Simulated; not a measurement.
## Geometry relaxation, with input and output: ZrNH6O3F (part 1 of 2)

- system: ZrNH6O3F
- method: RKS PBE-D4/def2-SVP

The input holds or restrains some coordinates. It belongs to a series of runs on one base structure; here: pulled along the bonds that form and break, towards end B.

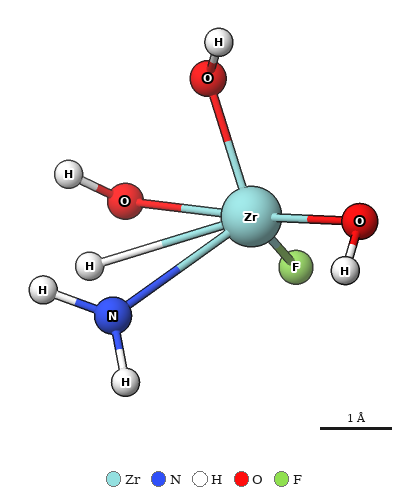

Figure 1. The starting structure (ball-and-stick view, seen at a tilt). Sticks mark near contacts.

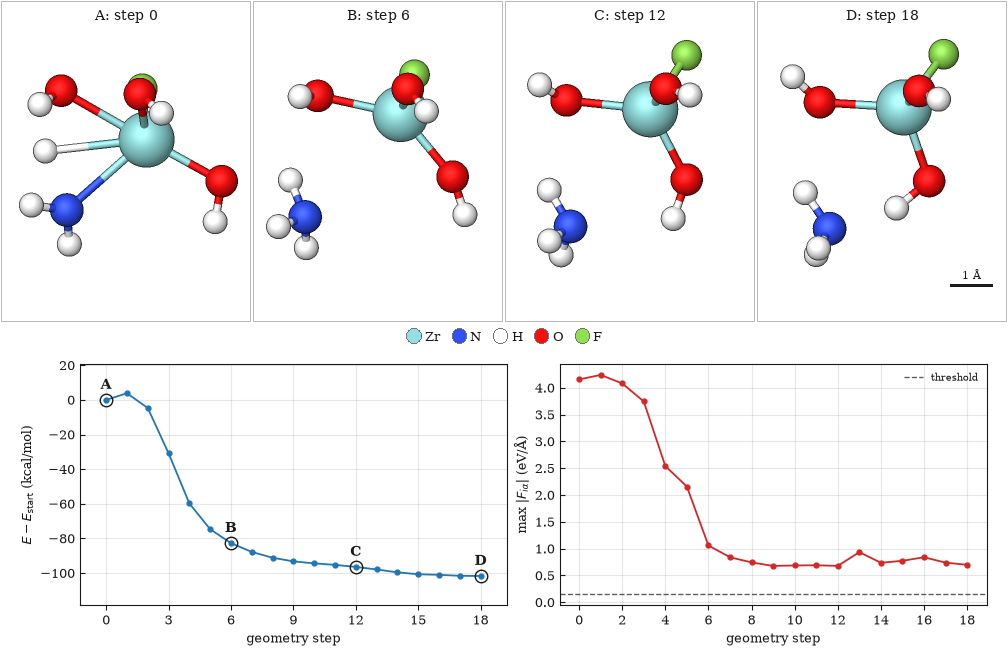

Figure 2. Frames of the restrained relaxation (ball-and-stick view, seen at a tilt) above the curves, on which the letters mark them (the first geometry is step 0 here and step 1 in the log).

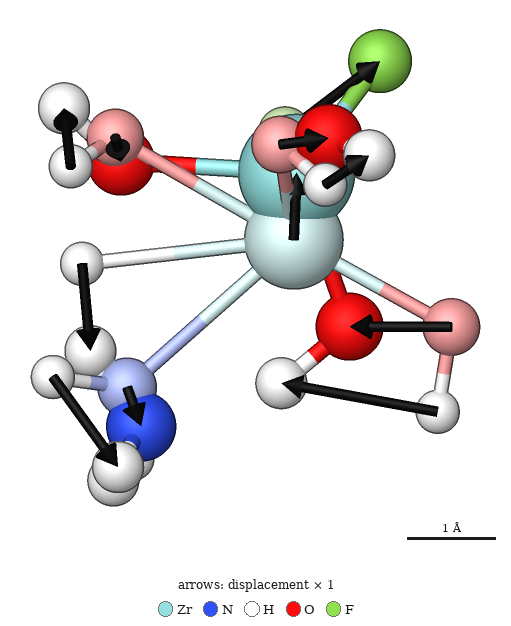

Figure 3. Start (faint) and end (solid) with the displacements as black arrows, at true length (ball-and-stick view, seen at a tilt). The two geometries are laid on each other by the best rigid fit. The atom that moves furthest after the best rigid fit is H9 (1.83 Å). By element the largest moves are H 1.83 Å, F 1.48 Å, O 1.21 Å, Zr 0.78 Å, N 0.48 Å. Among the contacts that change: Zr1–N2 2.560 → 3.425 Å, Zr1–H12 2.447 → 3.142 Å, N2–H12 1.518 → 1.045 Å, Zr1–O10 2.370 → 2.039 Å. New bonds form: N2–H12 (1.52 → 1.05 Å). Bonds break: Zr1–N2 (2.56 → 3.42 Å). Among the angles that change: O8–Zr1–O10 176.5° → 109.7°, Zr1–O5–H6 109.5° → 150.3°, O5–Zr1–O10 67.1° → 107.7°. Over 18 geometry steps the energy falls by 101.6 kcal/mol. Largest force component: 4.2 eV/Å at the start, 0.7 eV/Å at the end. (Atoms are counted from 1 in the order of the input.)

The input and output of the run follow.

## Input
```yaml
crystal:
  periodic: [false, false, false]
  atoms:
    - { symbol: Zr, position_ang: [0.0, 0.0, 0.0] }
    - { symbol: "N", position_ang: [0.0, 0.0, 2.56] }
    - { symbol: H, position_ang: [-0.877, -0.2713, 3.09] }
    - { symbol: H, position_ang: [0.877, 0.2713, 3.09] }
    - { symbol: O, position_ang: [1.952, 0.0, -0.6893] }
    - { symbol: H, position_ang: [2.2684, -0.9521, -0.806] }
    - { symbol: F, position_ang: [-0.9326, 1.6157, -0.6593] }
    - { symbol: O, position_ang: [-0.975, -1.6891, -0.6893] }
    - { symbol: H, position_ang: [-1.4296, -2.1548, 0.0831] }
    - { symbol: O, position_ang: [1.2429, 1.8744, 0.7473] }
    - { symbol: H, position_ang: [2.0199, 1.5607, 1.3113] }
    - { symbol: H, position_ang: [0.7799, 1.1761, 1.9994] }
basis:
  gaussian: { orbitals: def2-SVP }
hamiltonian:
  xc: pbe
  dispersion: d4
relax:
  f_tol: 0.15
  max_steps: 25
  restrain:
    - { distance: [0, 9], at: 2.07, k: 30.0 }
    - { distance: [11, 1], at: 1.06, k: 30.0 }
    - { distance: [0, 1], at: 3.41, k: 30.0 }
    - { distance: [11, 9], at: 2.21, k: 30.0 }
```

Command:
```bash
dft run input.yaml --threads 4 --pin off --max-ram 5120MiB --backend cpu --events-out ev --progress --plain --runs-dir out
```

## Output
```
The last accepted step is kept in [file] (removed where the run ends without a failure and the disk answers)
Engine: dft, aarch64-unknown-linux-gnu
Functional definition: PBE
  parameter kappa = 0.804
  parameter beta = 0.06672455060314922
  exchange = pbe_x(kappa = kappa, mu = beta*pi^2/3)
  correlation = pbe_c(beta = beta)
1375 factors; their error is unknown
mean field evaluation 1: about -11685.4133 eV, gradient 1.2e2 eV
mean field evaluation 2: about -11268.8270 eV, gradient 3.8e2 eV
mean field evaluation 4: about -11704.2642 eV, gradient 5.8e1 eV
mean field evaluation 8: about -11711.1651 eV, gradient 2.1e0 eV
mean field evaluation 16: about -11711.1263 eV, gradient 1.1e-2 eV
mean field -11711.12629450 eV, -430.3759532365 hartree, gradient 6.2e-5 eV, S^2 0.000000; 0 other end points of the search recorded, 0 dependent functions left out
the calculation of the forces begins
reference -11711.12638327 eV, -430.3759564985 hartree; 29, 29 occupied and 102, 102 virtual orbitals, 1375 factors
relax step   1: F+E_penalty+E_count = -11711.36542226 eV  Δ(F+E_penalty+E_count) = +0.000e0 eV  max|allowed force component| = 4.157e0 eV/Å  E_restraint = 22.76206215 eV  max|allowed force component, restraints' pulls added| = 2.241e1 eV/Å  Δτ_max = 0.0000 Å  (34 SCF iters, accepted)
  distance Zr 0 - O 9 = 2.3699 Å
  distance H 11 - N 1 = 1.5185 Å
  distance Zr 0 - N 1 = 2.5600 Å
  distance H 11 - O 9 = 1.5066 Å
these checks for a lower state are left out or cut short: starts, cluster_reference, orbital_swaps, neighbouring_geometries, increment
1375 factors; their error is unknown
mean field -11710.97014570 eV, -430.3702148737 hartree, gradient 1.1e-5 eV, S^2 0.000000; 0 other end points of the search recorded, 0 dependent functions left out
[... from here on the field's lines of each further geometry are left out, up to the last ...]
relax step   2: F+E_penalty+E_count = -11711.19691209 eV  Δ(F+E_penalty+E_count) = +1.685e-1 eV  max|allowed force component| = 4.241e0 eV/Å  E_restraint = 9.86014140 eV  max|allowed force component, restraints' pulls added| = 1.365e1 eV/Å  Δτ_max = 0.1963 Å  (38 SCF iters, accepted)
relax step   3: F+E_penalty+E_count = -11711.56636548 eV  Δ(F+E_penalty+E_count) = -3.695e-1 eV  max|allowed force component| = 4.082e0 eV/Å  E_restraint = 3.04197896 eV  max|allowed force component, restraints' pulls added| = 7.157e0 eV/Å  Δτ_max = 0.1948 Å  (38 SCF iters, accepted)
relax step   4: F+E_penalty+E_count = -11712.69752762 eV  Δ(F+E_penalty+E_count) = -1.131e0 eV  max|allowed force component| = 3.746e0 eV/Å  E_restraint = 0.42174282 eV  max|allowed force component, restraints' pulls added| = 3.336e0 eV/Å  Δτ_max = 0.1945 Å  (39 SCF iters, accepted)
relax step   5: F+E_penalty+E_count = -11713.95440416 eV  Δ(F+E_penalty+E_count) = -1.257e0 eV  max|allowed force component| = 2.542e0 eV/Å  E_restraint = 0.03162251 eV  max|allowed force component, restraints' pulls added| = 1.242e0 eV/Å  Δτ_max = 0.1943 Å  (37 SCF iters, accepted)
relax step   6: F+E_penalty+E_count = -11714.60174835 eV  Δ(F+E_penalty+E_count) = -6.473e-1 eV  max|allowed force component| = 2.158e0 eV/Å  E_restraint = 0.02037190 eV  max|allowed force component, restraints' pulls added| = 1.463e0 eV/Å  Δτ_max = 0.1950 Å  (36 SCF iters, accepted)
relax step   7: F+E_penalty+E_count = -11714.94993738 eV  Δ(F+E_penalty+E_count) = -3.482e-1 eV  max|allowed force component| = 1.061e0 eV/Å  E_restraint = 0.02111318 eV  max|allowed force component, restraints' pulls added| = 7.158e-1 eV/Å  Δτ_max = 0.1951 Å  (36 SCF iters, accepted)
relax step   8: F+E_penalty+E_count = -11715.17072861 eV  Δ(F+E_penalty+E_count) = -2.208e-1 eV  max|allowed force component| = 8.398e-1 eV/Å  E_restraint = 0.01863769 eV  max|allowed force component, restraints' pulls added| = 5.243e-1 eV/Å  Δτ_max = 0.2000 Å  (35 SCF iters, accepted)
relax step   9: F+E_penalty+E_count = -11715.31638157 eV  Δ(F+E_penalty+E_count) = -1.457e-1 eV  max|allowed force component| = 7.444e-1 eV/Å  E_restraint = 0.01613425 eV  max|allowed force component, restraints' pulls added| = 3.712e-1 eV/Å  Δτ_max = 0.2000 Å  (35 SCF iters, accepted)
relax step  10: F+E_penalty+E_count = -11715.40711765 eV  Δ(F+E_penalty+E_count) = -9.074e-2 eV  max|allowed force component| = 6.782e-1 eV/Å  E_restraint = 0.01694957 eV  max|allowed force component, restraints' pulls added| = 2.897e-1 eV/Å  Δτ_max = 0.1998 Å  (35 SCF iters, accepted)
relax step  11: F+E_penalty+E_count = -11715.45778481 eV  Δ(F+E_penalty+E_count) = -5.067e-2 eV  max|allowed force component| = 6.868e-1 eV/Å  E_restraint = 0.01796735 eV  max|allowed force component, restraints' pulls added| = 2.567e-1 eV/Å  Δτ_max = 0.1997 Å  (29 SCF iters, accepted)
relax step  12: F+E_penalty+E_count = -11715.49420770 eV  Δ(F+E_penalty+E_count) = -3.642e-2 eV  max|allowed force component| = 6.904e-1 eV/Å  E_restraint = 0.01700782 eV  max|allowed force component, restraints' pulls added| = 6.904e-1 eV/Å  Δτ_max = 0.1960 Å  (29 SCF iters, accepted)
relax step  13: F+E_penalty+E_count = -11715.54656849 eV  Δ(F+E_penalty+E_count) = -5.236e-2 eV  max|allowed force component| = 6.792e-1 eV/Å  E_restraint = 0.01768532 eV  max|allowed force component, restraints' pulls added| = 6.009e-1 eV/Å  Δτ_max = 0.2000 Å  (30 SCF iters, accepted)
relax step  14: F+E_penalty+E_count = -11715.60973209 eV  Δ(F+E_penalty+E_count) = -6.316e-2 eV  max|allowed force component| = 9.352e-1 eV/Å  E_restraint = 0.01835640 eV  max|allowed force component, restraints' pulls added| = 7.113e-1 eV/Å  Δτ_max = 0.1946 Å  (30 SCF iters, accepted)
relax step  15: F+E_penalty+E_count = -11715.68145895 eV  Δ(F+E_penalty+E_count) = -7.173e-2 eV  max|allowed force component| = 7.377e-1 eV/Å  E_restraint = 0.02021746 eV  max|allowed force component, restraints' pulls added| = 4.704e-1 eV/Å  Δτ_max = 0.1951 Å  (31 SCF iters, accepted)
relax step  16: F+E_penalty+E_count = -11715.72971773 eV  Δ(F+E_penalty+E_count) = -4.826e-2 eV  max|allowed force component| = 7.736e-1 eV/Å  E_restraint = 0.01992386 eV  max|allowed force component, restraints' pulls added| = 3.837e-1 eV/Å  Δτ_max = 0.1950 Å  (30 SCF iters, accepted)
relax step  17: F+E_penalty+E_count = -11715.74384816 eV  Δ(F+E_penalty+E_count) = -1.413e-2 eV  max|allowed force component| = 8.407e-1 eV/Å  E_restraint = 0.01824503 eV  max|allowed force component, restraints' pulls added| = 6.670e-1 eV/Å  Δτ_max = 0.1913 Å  (36 SCF iters, accepted)
relax step  18: F+E_penalty+E_count = -11715.76880195 eV  Δ(F+E_penalty+E_count) = -2.495e-2 eV  max|allowed force component| = 7.394e-1 eV/Å  E_restraint = 0.02053646 eV  max|allowed force component, restraints' pulls added| = 2.336e-1 eV/Å  Δτ_max = 0.0962 Å  (31 SCF iters, accepted)
the calculation of the forces begins
reference -11715.54737458 eV, -430.5384249326 hartree; 29, 29 occupied and 102, 102 virtual orbitals, 1375 factors
relax step  19: F+E_penalty+E_count = -11715.77310344 eV  Δ(F+E_penalty+E_count) = -4.301e-3 eV  max|allowed force component| = 6.995e-1 eV/Å  E_restraint = 0.02072670 eV  max|allowed force component, restraints' pulls added| = 9.070e-2 eV/Å  Δτ_max = 0.0507 Å  (29 SCF iters, accepted)
  distance Zr 0 - O 9 = 2.0394 Å
  distance H 11 - N 1 = 1.0454 Å
  distance Zr 0 - N 1 = 3.4247 Å
  distance H 11 - O 9 = 2.2057 Å
1375 factors; their error is unknown
mean field evaluation 160: about -11715.5910 eV, gradient 1.5e-1 eV
mean field -11715.54729114 eV, -430.5384218662 hartree, gradient 2.3e-5 eV, S^2 0.000000; 1 other end points of the search recorded, 0 dependent functions left out
the calculation of the forces begins
reference -11715.54737458 eV, -430.5384249326 hartree; 29, 29 occupied and 102, 102 virtual orbitals, 1375 factors
Total energy: -11715.77318688 eV, -430.5467233817 hartree
Atom 0 at     0.322051     0.430289    -0.546092 Å, force     0.274349     0.699482     0.219965 eV/Å
Atom 1 at    -0.126593    -0.391162     2.748207 Å, force     0.185923     0.304594     0.343508 eV/Å
Atom 2 at    -0.876449    -0.255051     3.440326 Å, force     0.013865     0.007464    -0.004822 eV/Å
Atom 3 at     0.588137    -0.966710     3.216177 Å, force    -0.034596     0.013997    -0.027532 eV/Å
Atom 4 at     1.958267    -0.414806    -1.174853 Å, force     0.029865    -0.062681    -0.027204 eV/Å
Atom 5 at     2.452756    -1.210436    -1.423230 Å, force    -0.032302     0.063428     0.032223 eV/Å
Atom 6 at    -0.564276     1.244639    -2.061695 Å, force     0.017310     0.004014    -0.004662 eV/Å
Atom 7 at    -0.860258    -0.878209     0.227756 Å, force     0.002618     0.030112     0.090700 eV/Å
Atom 8 at    -0.716332    -0.895770     1.239170 Å, force    -0.003317    -0.013538    -0.067887 eV/Å
Atom 9 at     0.839499     1.809000     0.864821 Å, force    -0.194199    -0.661859    -0.496179 eV/Å
Atom 10 at     1.602298     2.411512     0.912603 Å, force    -0.090346    -0.051452     0.000010 eV/Å
Atom 11 at     0.306800     0.547604     2.594008 Å, force    -0.169169    -0.333562    -0.058120 eV/Å
Dipole moment:     0.597706    -0.131371     0.936707 e Å
```

## Trajectory as extended XYZ (Å, eV, eV/Å), 19 frames, from step=1 to step=19
```
12
Properties=species:S:1:pos:R:3:forces:R:3 step=1 energy=-11711.36542
Zr    0.0000    0.0000    0.0000    1.7108   2.2705   0.2509
N     0.0000    0.0000    2.5600    1.4804   0.4497  -2.4492
H    -0.8770   -0.2713    3.0900    1.3093   1.1266  -0.1063
H     0.8770    0.2713    3.0900   -1.2629  -1.6065   0.6262
O     1.9520    0.0000   -0.6893   -1.4742  -2.4074   0.2884
H     2.2684   -0.9521   -0.8060   -0.2999   1.0698  -0.2153
F    -0.9326    1.6157   -0.6593    0.2545  -1.7454   0.2596
O    -0.9750   -1.6891   -0.6893    0.2588   0.7945   2.1625
H    -1.4296   -2.1548    0.0831    0.4723   0.2975  -1.2621
O     1.2429    1.8744    0.7473   -0.3716  -2.0260   4.1567
H     2.0199    1.5607    1.3113    0.1346   0.6695  -1.6793
H     0.7799    1.1761    1.9994   -2.2121   1.1070  -2.0320
12
Properties=species:S:1:pos:R:3:forces:R:3 step=2 energy=-11711.19691
Zr    0.0535    0.0696   -0.1633    1.3804   1.1669   1.5685
N     0.0315    0.0539    2.6713    1.0723   1.0288  -4.2406
H    -0.8669   -0.2584    3.1037    0.9990   1.3507   0.2425
H     0.8924    0.2608    3.1278    0.8702  -1.7923   2.6042
O     1.9493   -0.0169   -0.6939   -0.1493  -1.9664  -0.5864
H     2.2675   -0.9508   -0.8098   -0.0517   0.4060  -0.2946
F    -0.9388    1.6127   -0.6663   -0.5395  -0.2952  -0.5502
O    -0.9673   -1.6750   -0.6732    0.4585   1.0109   1.8235
H    -1.4263   -2.1528    0.0751    0.3620   0.2083  -1.0239
O     1.2469    1.8488    0.6611   -0.1582  -1.6073   3.2758
H     2.0135    1.5719    1.2840   -0.7622   0.6058  -1.8183
H     0.6706    1.0670    2.1206   -3.4817  -0.1163  -1.0006
12
Properties=species:S:1:pos:R:3:forces:R:3 step=3 energy=-11711.56637
Zr    0.1088    0.1351   -0.2858    0.3990   0.1728   2.1324
N     0.0562    0.1002    2.7584    0.9982   1.2175  -4.0822
H    -0.8558   -0.2349    3.1110    0.8053   1.2284   0.3021
H     0.9275    0.2264    3.1890    1.5603  -2.1413   3.2135
O     1.9622   -0.0394   -0.7145    1.1673  -1.3705  -1.0849
H     2.2713   -0.9571   -0.8168    0.2484  -0.4391  -0.3978
F    -0.9548    1.6210   -0.6832   -1.1216   0.7161  -0.9560
O    -0.9548   -1.6527   -0.6487    0.8051   1.3895   1.3806
H    -1.4227   -2.1517    0.0635    0.2118   0.0948  -0.6689
O     1.2528    1.8247    0.5711   -0.1734  -1.2775   2.8437
H     1.9915    1.5800    1.2536   -1.1665   0.5346  -2.0206
H     0.5439    0.9792    2.2397   -3.7338  -0.1254  -0.6620
```

Timing: the PBE-D4/def2-SVP relaxation behind this (12 atoms in its input) took 40 s (wall time) on 4 threads of Arm Neoverse V1, with a peak memory of 0.19 GiB. The host was shared with other jobs. The program was a development build.
